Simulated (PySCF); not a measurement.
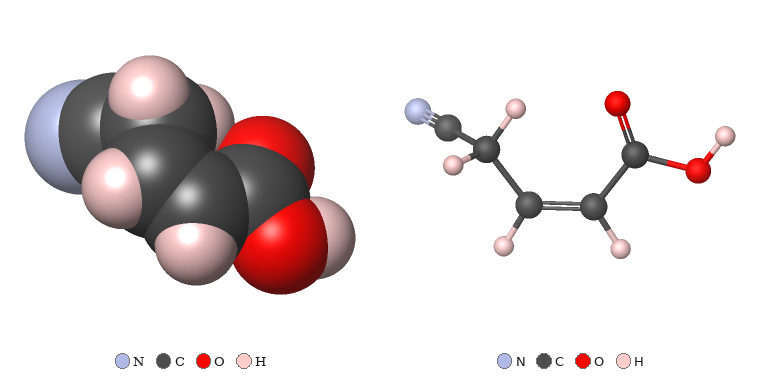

The same structure drawn twice, from different directions.

The computed structure is the end point of a GFN2-xTB optimisation. No frequency run is at hand to confirm it as a minimum.

Description:

Formula C5H5NO2. SMILES: `N#CC/C=C\C(=O)O`. It has no ring. Among its groups: carboxylic acid, nitrile, alkene. The point group is C1. Coordination: 1 C linear; 1 C tetrahedral; 3 C trigonal planar; 1 O bent.

More results for the same structure follow; atom numbers are the same in all pictures, views and colours differ.

## Shape

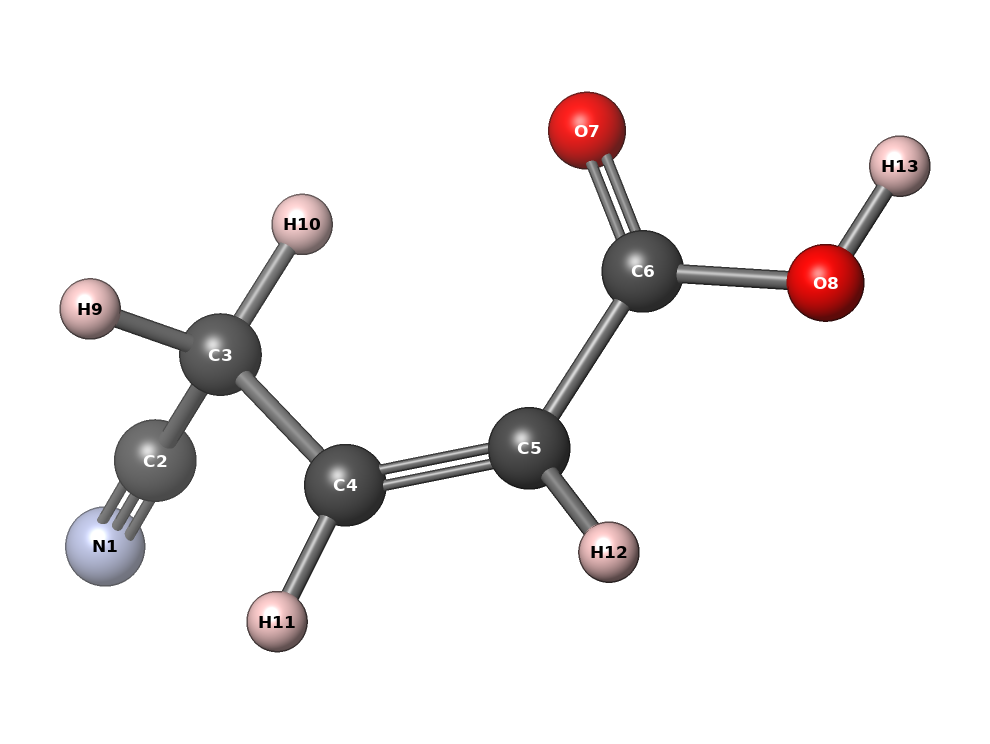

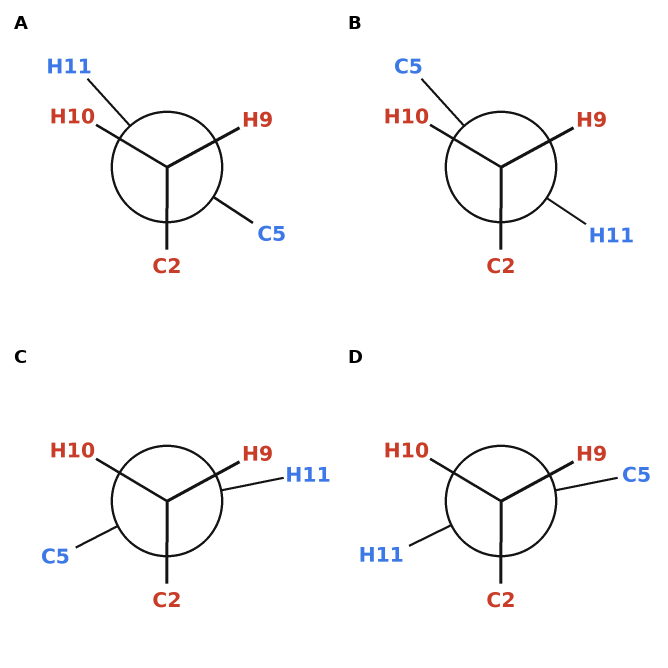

Depth is shown by fading: the farther an atom, the more it takes the colour of the background. Bonds that would overlap in a projection are set slightly apart. No frequency run is at hand to confirm it as a minimum.

Which Newman projection shows the view along C3–C4, with C3 in front?

B. The torsion angle C2–C3–C4–C5 is 123°, anticlinal.

## Electronic properties

No frequency run is at hand to confirm it as a minimum. Method: PBE0/def2-SVPD, gas phase (PySCF 2.14.0). Excitations: vertical, linear response.

Predict the main results.

- dipole moment: 4.34 D
- HOMO energy (Kohn–Sham orbital): −8.56 eV
- LUMO energy (Kohn–Sham orbital): −2.10 eV
- HOMO–LUMO gap: 6.45 eV
- mean static polarisability: 70.9 bohr³
- lowest vertical singlet excitation: 4.69 eV
- its oscillator strength: 0.001
- brightest of the 6 lowest singlets: 6.16 eV
- its oscillator strength: 0.30

## Charges

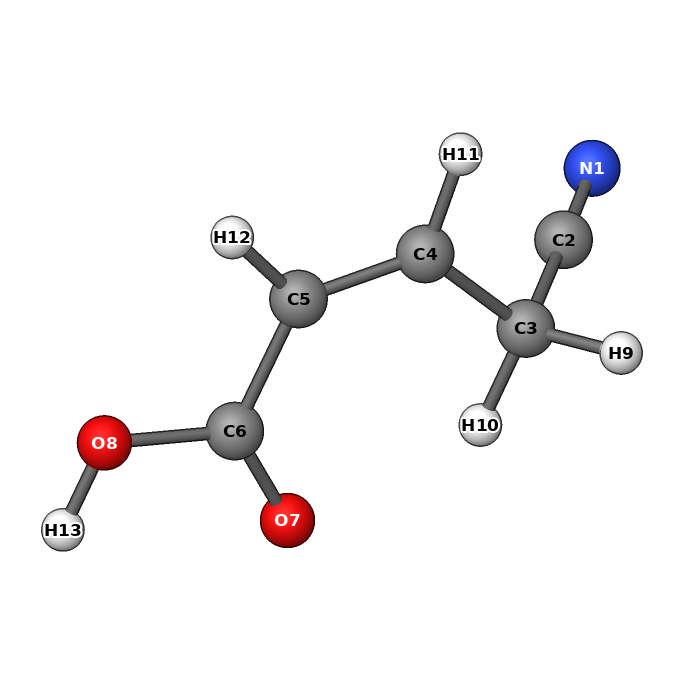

The questions are on ESP-fitted charges. No frequency run is at hand to confirm it as a minimum. Properties computed with PBE0/pcSseg-1, gas phase (PySCF 2.14.0).

Which atom carries the highest charge (most positive or least negative)?

C6 (0.89 e).

And the lowest?

O8 (−0.60 e).

List the ESP-fitted charges.

```tsv
atom	value (e)
N1	−0.48
C2	0.41
C3	−0.34
C4	0.13
C5	−0.54
C6	0.89
O7	−0.59
O8	−0.60
H9	0.15
H10	0.21
H11	0.11
H12	0.22
H13	0.43
```

## NMR shielding

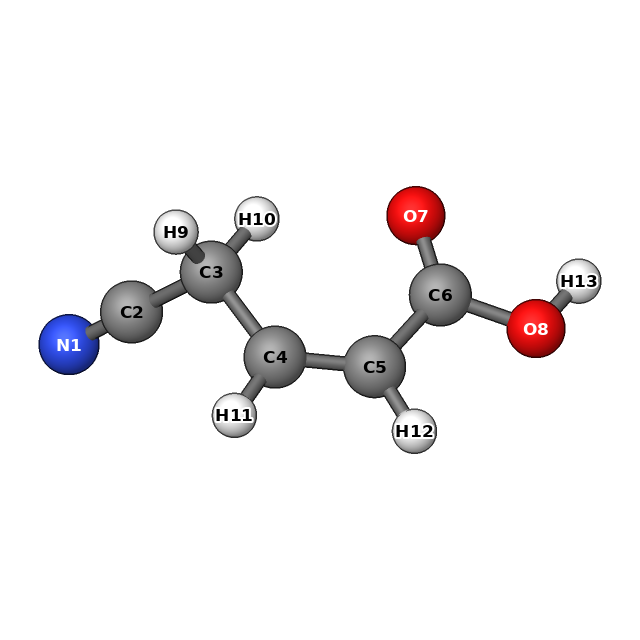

No frequency run is at hand to confirm it as a minimum. Level of theory: GIAO PBE0/pcSseg-1 NMR shielding, non-relativistic, gas phase (PySCF 2.14.0). Principal shieldings σ11 ≤ σ22 ≤ σ33, span Ω = σ33 − σ11, skew κ = 3(σiso − σ22)/Ω.

Give the shielding tensors of the N atoms.

| atom | σ11 | σ22 | σ33 | σiso | Ω | κ |
| --- | --- | --- | --- | --- | --- | --- |
| N1 | −204.1 | −197.6 | 303.2 | −32.8 | 507.3 | 0.97 |

Shieldings and span in ppm.

Wall times with 13 atoms in the input: PBE0/pcSseg-1 NMR shielding, 37 s; TDDFT PBE0/def2-SVPD, 61 s. They ran on one thread of Arm Neoverse N1. The times give a sense of scale, and aren't a controlled comparison. The hosts were shared with other jobs, which can slow a run.
